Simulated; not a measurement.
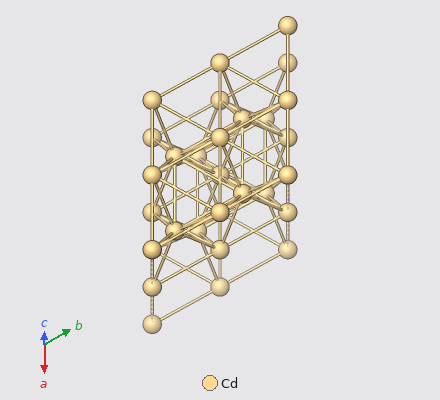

The structure, seen along [101]; the drawing may span several cells.

Structure (in its standard cell), the geometry relaxed with DFT, r2SCAN, plane waves (500 eV) with PAW, scalar-relativistic; the starting structure was generated, so it need not be a known form of this composition:

```
CELL_PARAMETERS angstrom
3.15335 0.00000 0.00000
-1.57667 2.73088 0.00000
0.00000 0.00000 10.03703
ATOMIC_POSITIONS crystal
Cd 0.00000 0.00000 0.00000
Cd 0.00000 0.00000 0.50000
Cd 0.33333 0.66667 0.25000
Cd 0.66667 0.33333 0.75000
```

Q: Predict the [101] zone-axis pattern (120 kV, kinematic, B = 0.5 Å²).

A: The spots form a centred rectangular net whose two shortest vectors correspond to d = 2.73 Å and 2.64 Å, 61.2° apart. They are 0 1 0 and 1 0 -1. The pattern has symmetry 2mm. A glide plane extinguishes reflections such as 1 -2 -1, 1 1 -1; reflections such as 3 -3 -3, 3 0 -3 are allowed by the space group but vanish because the atoms sit on special positions; reflections such as 2 -1 -2 are allowed by the space group alone, but for these atoms absent or too weak to see.

Strongest reflections with d > 0.84 Å, one of each family (|F|² from tabulated Gaussian fits of the electron scattering factors, times a small damping for the curvature of the Ewald sphere):

| hkl | d (Å) | I (strongest = 100) |
| --- | --- | --- |
| 1 0 -1 | 2.635 | 100 |
| 2 0 -2 | 1.318 | 81 |
| 0 3 0 | 0.910 | 48 |
| 2 1 -2 | 1.011 | 39 |
| 0 1 0 | 2.731 | 35 |
| 1 2 -1 | 1.027 | 13 |

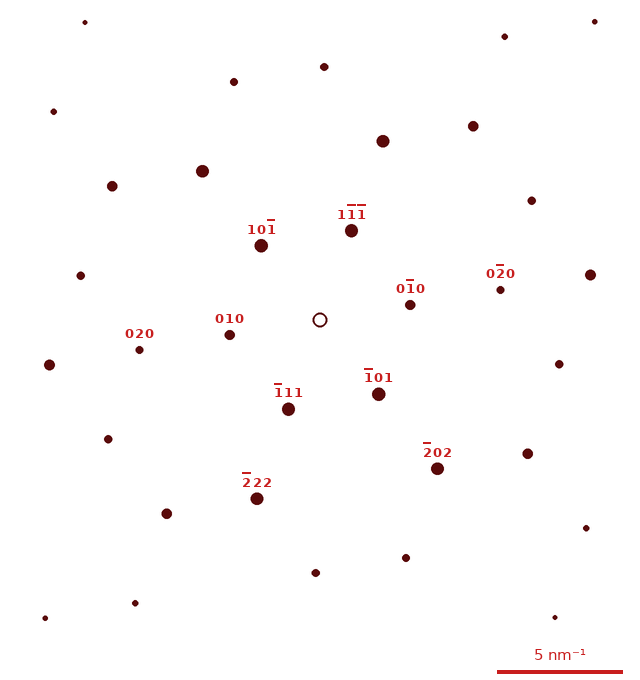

Calculated pattern, seen from the source side with [101] pointing towards the source.

Timing: the r2SCAN relaxation behind this (4 atoms in its input) took 2.5 min of wall time on one thread of Intel Xeon Platinum 8259CL (Skylake/Cascade Lake). Command: `dft run input.yaml --threads 1 --pin off --max-ram 3584MiB --backend cpu --events-out ev --progress --plain --runs-dir out`. The host was shared, so the time is rough. The program was a development build.
